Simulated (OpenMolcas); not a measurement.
**C3H3BN2 (SMILES CB(C#N)C#N): a chain of runs**

Aim: a single-point energy (HF/ANO-RCC-MB), then a single-point energy (CASSCF(2,2)/ANO-RCC-VDZP), then an energy scan (CASPT2(2,2)/ANO-RCC-VDZP), then the energy along one coordinate (SC-NEVPT2(2,2)/ANO-RCC-VDZP), then an energy scan (MC-PDFT[tPBE](2,2)/ANO-RCC-VDZP) of C3H3BN2. 

The results are computed with OpenMolcas 26.06.

## Step 1: The system as given

C3H3BN2: 9 atoms, total charge 0, spin state singlet. SMILES: `CB(C#N)C#N`. The shape is that of a PBE0-D4/def2-TZVP optimisation.

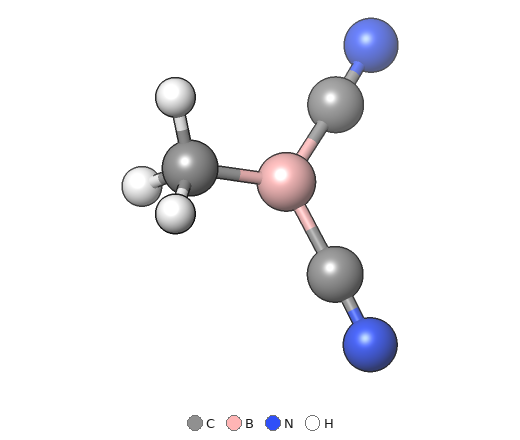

Viewed from a chosen angle; carbon grey, boron pink, nitrogen blue, hydrogen white.

## Step 2: A single-point energy at HF/ANO-RCC-MB (DKH2) (run 1)

geom.xyz

```xyz
9

C     -0.394000    -0.580900     0.985200
B      0.161500     0.158400    -0.251000
C      0.828000    -0.599000    -1.404100
N      1.327400    -1.198500    -2.252300
C      0.022200     1.676300    -0.406500
N     -0.094800     2.819700    -0.490600
H     -1.433900    -0.843700     0.730200
H      0.116700    -1.521300     1.194100
H     -0.444700     0.042800     1.878000
```

step1.inp

```
* C3H3BN2 Hartree-Fock

&GATEWAY
 Coord=geom.xyz
 Basis=ANO-RCC-MB
 Group=NoSym

&SEWARD

&SCF
 PrOrbitals=0

&LOCALISATION
 Occupied
 Freeze
 Pipek-Mezey

&LOCALISATION
 FileOrb=$Project.LocOrb
 Virtual
 Pipek-Mezey
```

Command:

```
$ export MOLCAS_MEM=1860
$ pymolcas step1.inp > step1.log
```

What it wrote:

```text
--- Start Module: gateway ---
[...]
--- Stop Module: gateway /rc=_RC_ALL_IS_WELL_ ---
[...]
      Basis functions           33
[...]
       Convergence after  13 Iterations
[...]
::    Total SCF energy                               -248.7516796067
[...]
      Total spin, S                                     0.0000000000
[...]
      Total electronic charge=   40.000000
      Total            charge=   -0.000000
[...]
      Dipole Moment (debye):
      Origin of the operator (angstrom)=    0.2914    0.3596   -0.6054
                   X= -1.1804E+00               Y= -1.4707E+00               Z=  2.3947E+00           Total=  3.0481E+00
      Quadrupole Moment (debye*angstrom):
[...]
--- Start Module: localisation ---
[...]
--- Stop Module: localisation /rc=_RC_ALL_IS_WELL_ ---
--- Start Module: localisation ---
[...]
--- Stop Module: localisation /rc=_RC_ALL_IS_WELL_ ---
[...]
```

It took 7.2 s on 1 thread of Intel Xeon Platinum 8259CL at 2.50GHz (Skylake/Cascade Lake), shared host; peak memory 0.39 GiB.

## Step 3: The energy at CASSCF(2,2)/ANO-RCC-VDZP (DKH2, RICD fitting) (run 2)

geom.xyz is that of step 2.

step2.inp

```
&GATEWAY
Coord=geom.xyz
Basis=ANO-RCC-MB
Group=NoSym
&SEWARD
&RASSCF
FileOrb=$CurrDir/step1.LocOrb
Alter=2
1 14 20
1 21 28
Spin=1
Nactel=2 0 0
Inactive=19
Ras2=2
OrbListing=Nothing
>>> COPY $Project.RunFile RUNFIL1
>>> COPY $Project.RasOrb INPORB
&GATEWAY
Coord=geom.xyz
Basis=ANO-RCC-VDZP
Group=NoSym
RICD
&SEWARD
>>> COPY $Project.RunFile RUNFIL2
&EXPBAS
&RASSCF
FileOrb=$Project.ExpOrb
Spin=1
Nactel=2 0 0
Inactive=19
Ras2=2
OrbListing=Nothing
OrbAppear=Compact
```

Command:

```
$ export MOLCAS_MEM=1860
$ pymolcas step2.inp > step2.log
```

What it wrote:

```text
--- Start Module: gateway ---
[...]
--- Stop Module: gateway /rc=_RC_ALL_IS_WELL_ ---
[...]
      Basis functions           33
[...]
      Number of active orbitals                  2
[...]
      Spin quantum number                      0.0
[...]
      Active orbitals                            2
[...]
      Number of CSFs                             3
[...]
      Number of root(s) required                 1
[...]
      Convergence after 10 iterations
[...]
      printout of CI-coefficients larger than  0.05 for root  1
      energy=    -248.765761
      conf/sym  11     Coeff  Weight
             1  20   0.99544 0.99090
             3  02  -0.09538 0.00910
      Natural orbitals and occupation numbers for root  1
      sym 1:   1.981805   0.018195
      ************************************************************************************************************************
      *                                                    Final results                                                     *
[...]
::    RASSCF root number  1 Total energy:   -248.76576077
[...]
      Basis functions           99
[...]
--- Start Module: expbas ---
[...]
--- Stop Module: expbas /rc=_RC_ALL_IS_WELL_ ---
--- Start Module: rasscf ---
[...]
      Convergence after170 iterations
[...]
      Natural orbitals and occupation numbers for root  1
      sym 1:   1.982761   0.017239
      ************************************************************************************************************************
      *                                                    Final results                                                     *
[...]
::    RASSCF root number  1 Total energy:   -249.14948154
[...]
      Total electronic charge=   40.000000
      Total            charge=   -0.000000
[...]
      Dipole Moment (debye):
      Origin of the operator (angstrom)=    0.2914    0.3596   -0.6054
                   X= -1.3220E+00               Y= -1.7909E+00               Z=  3.0146E+00           Total=  3.7474E+00
      Quadrupole Moment (debye*angstrom):
[...]
--- Stop Module: rasscf /rc=_RC_ALL_IS_WELL_ ---
[...]
```

Wall time 68 s (1 thread of Intel Xeon Platinum 8259CL at 2.50GHz (Skylake/Cascade Lake), shared host); peak memory 0.39 GiB.

## Step 4: The energy along one coordinate at CASPT2(2,2)/ANO-RCC-VDZP (DKH2, RICD fitting, ipea shift 0.25 Eh, pt2 variant SS) (run 3)

step3.input

```
* C3H3BN2 CASPT2
>>> EXPORT MOLCAS_PRINT=2
>>> COPY $CurrDir/step2.RasOrb $Project.RasOrb
>>> ForEach K in (1, 2, 3, 4, 5, 6, 7, 8, 9)

&gateway
 coord
 $CurrDir/point$K.xyz
 basis
 ANO-RCC-VDZP
 group
 NoSym
 ricd

&seward

&rasscf
 fileorb
 $Project.RasOrb
 spin
 1
 nactel
 2 0 0
 inactive
 19
 ras2
 2
 orblisting
 Nothing
 orbappear
 Compact

&caspt2
 imaginary
 0.2
 frozen
 6
>>> EndDo
```

Command:

```
$ export MOLCAS_MEM=1860
$ pymolcas step3.input > step3.log
```

What it wrote, shortened:

```text
[...]
      Basis functions           99
[...]
      Number of active orbitals                  2
[...]
      Spin quantum number                      0.0
[...]
      Active orbitals                            2
[...]
      Number of CSFs                             3
[...]
      Number of root(s) required                 1
[...]
      Convergence after 12 iterations
[...]
      Natural orbitals and occupation numbers for root  1
      sym 1:   1.988089   0.011911
      ************************************************************************************************************************
      *                                                    Final results                                                     *
[...]
::    RASSCF root number  1 Total energy:   -249.13887553
[...]
      E2 (Variational):          -0.7841271662
[...]
::    CASPT2 Root  1     Total energy:   -249.92300270
[...]
      Convergence after 11 iterations
[...]
      Natural orbitals and occupation numbers for root  1
      sym 1:   1.982789   0.017211
      ************************************************************************************************************************
      *                                                    Final results                                                     *
[...]
      Convergence after 11 iterations
[...]
      Natural orbitals and occupation numbers for root  1
      sym 1:   1.845468   0.154532
      ************************************************************************************************************************
      *                                                    Final results                                                     *
[...]
      Convergence after 13 iterations
[...]
      Natural orbitals and occupation numbers for root  1
      sym 1:   1.698672   0.301328
      ************************************************************************************************************************
      *                                                    Final results                                                     *
[...]
      Convergence after 12 iterations
[...]
::    RASSCF root number  1 Total energy:   -249.00532636
[...]
::    CASPT2 Root  1     Total energy:   -249.77691447
[...]
      Convergence after 10 iterations
[...]
::    RASSCF root number  1 Total energy:   -248.99656998
[...]
      E2 (Variational):          -0.7696970195
[...]
::    CASPT2 Root  1     Total energy:   -249.76626699
[...]
```

It took 2.2 min on 1 thread of Intel Xeon Platinum 8259CL at 2.50GHz (Skylake/Cascade Lake), shared host; peak memory 0.085 GiB.

The scan, from its lowest point:

| H7–C1 (Å) | energy (kJ/mol) |
| --- | --- |
| 0.992 | 25.9 |
| 1.102 | 0.0 |
| 1.213 | 13.2 |
| 1.378 | 66.9 |
| 1.599 | 157.1 |
| 1.874 | 259.5 |
| 2.205 | 347.7 |
| 2.646 | 409.5 |
| 3.307 | 437.4 |

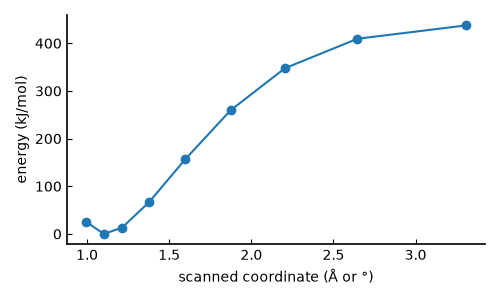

Energy along the scan.

## Step 5: The energy along one coordinate at SC-NEVPT2(2,2)/ANO-RCC-VDZP (DKH2, RICD fitting, pt2 variant SC-NEVPT2) (run 4)

step4.input

```
>>> COPY $CurrDir/step2.RasOrb $Project.RasOrb
>>> ForEach K in (1, 2, 3, 4, 5, 6, 7, 8, 9)
&gateway
coord=$CurrDir/point$K.xyz
basis=ANO-RCC-VDZP
group=NoSym
ricd
&seward
&rasscf
fileorb=$Project.RasOrb
spin=1
nactel=2 0 0
inactive=19
ras2=2
orblisting=Nothing
orbappear=Compact
&caspt2
sc-nevpt2
frozen=6
>>> EndDo
```

Command:

```
$ export MOLCAS_MEM=1860
$ pymolcas step4.input > step4.log
```

What it wrote, shortened:

```text
[...]
      Basis functions           99
[...]
      Number of active orbitals                  2
[...]
      Spin quantum number                      0.0
[...]
      Active orbitals                            2
[...]
      Number of CSFs                             3
[...]
      Number of root(s) required                 1
[...]
      Convergence after 12 iterations
[...]
      Natural orbitals and occupation numbers for root  1
      sym 1:   1.988089   0.011911
      ************************************************************************************************************************
      *                                                    Final results                                                     *
[...]
::    RASSCF root number  1 Total energy:   -249.13887553
[...]
      E2 (Variational):          -0.7806321076
[...]
::    SC-NEVPT2 Root  1     Total energy:   -249.91947439
[...]
      Convergence after 11 iterations
[...]
      Natural orbitals and occupation numbers for root  1
      sym 1:   1.982789   0.017211
      ************************************************************************************************************************
      *                                                    Final results                                                     *
[...]
      Convergence after 11 iterations
[...]
      Natural orbitals and occupation numbers for root  1
      sym 1:   1.845468   0.154532
      ************************************************************************************************************************
      *                                                    Final results                                                     *
[...]
      Convergence after 13 iterations
[...]
      Natural orbitals and occupation numbers for root  1
      sym 1:   1.698672   0.301328
      ************************************************************************************************************************
      *                                                    Final results                                                     *
[...]
      Convergence after 12 iterations
[...]
::    RASSCF root number  1 Total energy:   -249.00532636
[...]
::    SC-NEVPT2 Root  1     Total energy:   -249.77397540
[...]
      Convergence after 10 iterations
[...]
::    RASSCF root number  1 Total energy:   -248.99656998
[...]
      E2 (Variational):          -0.7670878818
[...]
::    SC-NEVPT2 Root  1     Total energy:   -249.76365786
[...]
```

Wall time 2 min (1 thread of Intel Xeon Platinum 8259CL at 2.50GHz (Skylake/Cascade Lake), shared host); peak memory 0.085 GiB.

The scan, from its lowest point:

| H7–C1 (Å) | energy (kJ/mol) |
| --- | --- |
| 0.992 | 27.1 |
| 1.102 | 0.0 |
| 1.213 | 12.1 |
| 1.378 | 64.6 |
| 1.599 | 154.4 |
| 1.874 | 257.6 |
| 2.205 | 347.1 |
| 2.646 | 409.2 |
| 3.307 | 436.2 |

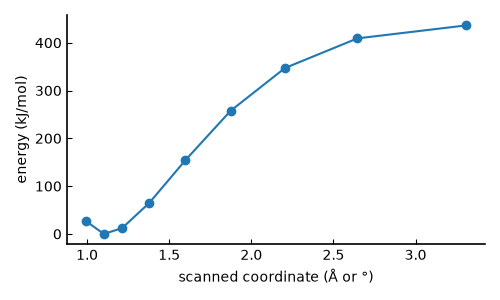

Energy along the scan.

## Step 6: The energy along one coordinate at MC-PDFT[tPBE](2,2)/ANO-RCC-VDZP (DKH2, RICD fitting) (run 5)

step5.inp

```
>>> COPY $CurrDir/step2.RasOrb $Project.RasOrb
>>> ForEach K in (1, 2, 3, 4, 5, 6, 7, 8, 9)

&GATEWAY
 Coord=$CurrDir/point$K.xyz
 Basis=ANO-RCC-VDZP
 Group=NoSym
 RICD

&SEWARD

&RASSCF
 FileOrb=$Project.RasOrb
 Spin=1
 Nactel=2 0 0
 Inactive=19
 Ras2=2
 OrbListing=Nothing
 OrbAppear=Compact

&MCPDFT
 KSDFT=T:PBE
>>> EndDo
```

Command:

```
$ export MOLCAS_MEM=1860
$ pymolcas step5.inp > step5.log
```

What it wrote, shortened:

```text
--- Start Module: gateway ---
[...]
      Basis functions           99
[...]
      Number of active orbitals                  2
[...]
      Spin quantum number                      0.0
[...]
      Active orbitals                            2
[...]
      Number of CSFs                             3
[...]
      Number of root(s) required                 1
[...]
      Convergence after 12 iterations
[...]
      Natural orbitals and occupation numbers for root  1
      sym 1:   1.988089   0.011911
      ************************************************************************************************************************
      *                                                    Final results                                                     *
[...]
::    RASSCF root number  1 Total energy:   -249.13887553
[...]
::    MCPDFT root number  1 Total energy:   -250.28389650
[...]
      Convergence after 11 iterations
[...]
      Natural orbitals and occupation numbers for root  1
      sym 1:   1.982789   0.017211
      ************************************************************************************************************************
      *                                                    Final results                                                     *
[...]
      Convergence after 11 iterations
[...]
      Natural orbitals and occupation numbers for root  1
      sym 1:   1.845468   0.154532
      ************************************************************************************************************************
      *                                                    Final results                                                     *
[...]
      Convergence after 13 iterations
[...]
      Natural orbitals and occupation numbers for root  1
      sym 1:   1.698672   0.301328
      ************************************************************************************************************************
      *                                                    Final results                                                     *
[...]
      Convergence after 12 iterations
[...]
::    RASSCF root number  1 Total energy:   -249.00532636
[...]
::    MCPDFT root number  1 Total energy:   -250.12948272
[...]
      Convergence after 10 iterations
[...]
::    RASSCF root number  1 Total energy:   -248.99656998
[...]
      Total electronic charge=   40.000000
      Total            charge=   -0.000000
[...]
::    MCPDFT root number  1 Total energy:   -250.11836517
[...]
```

Run time: 2.1 min. Hardware: 1 thread of Intel Xeon Platinum 8259CL at 2.50GHz (Skylake/Cascade Lake), shared host; peak memory 0.085 GiB.

The scan, from its lowest point:

| H7–C1 (Å) | energy (kJ/mol) |
| --- | --- |
| 0.992 | 25.8 |
| 1.102 | 0.0 |
| 1.213 | 13.1 |
| 1.378 | 66.7 |
| 1.599 | 158.3 |
| 1.874 | 265.4 |
| 2.205 | 361.8 |
| 2.646 | 431.2 |
| 3.307 | 460.4 |

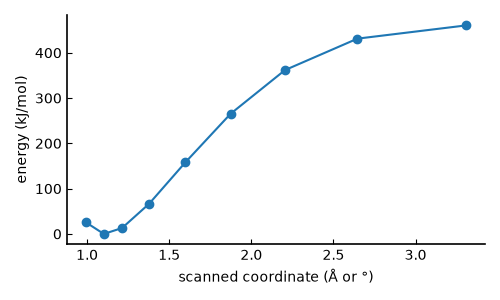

Energy along the scan.

## Step 7: Outcome

| quantity | value |
| --- | --- |
| run 1, HF/ANO-RCC-MB: total energy | -248.75168 Eh |
| run 1, HF/ANO-RCC-MB: dipole moment | 3.05 D |
| run 1, HF/ANO-RCC-MB: HOMO energy | -14.77 eV |
| run 1, HF/ANO-RCC-MB: LUMO energy | -0.63 eV |
| run 1, HF/ANO-RCC-MB: HOMO–LUMO gap | 14.14 eV |
| run 2, CASSCF(2,2)/ANO-RCC-VDZP: total energy | -249.14948 Eh |
| run 2, CASSCF(2,2)/ANO-RCC-VDZP: dipole moment (CASSCF density) | 3.75 D |
| run 3, CASPT2(2,2)/ANO-RCC-VDZP: lowest energy of the scan | -249.93288 Eh |
| run 4, SC-NEVPT2(2,2)/ANO-RCC-VDZP: lowest energy of the scan | -249.92981 Eh |
| run 5, MC-PDFT[tPBE](2,2)/ANO-RCC-VDZP: lowest energy of the scan | -250.29372 Eh |
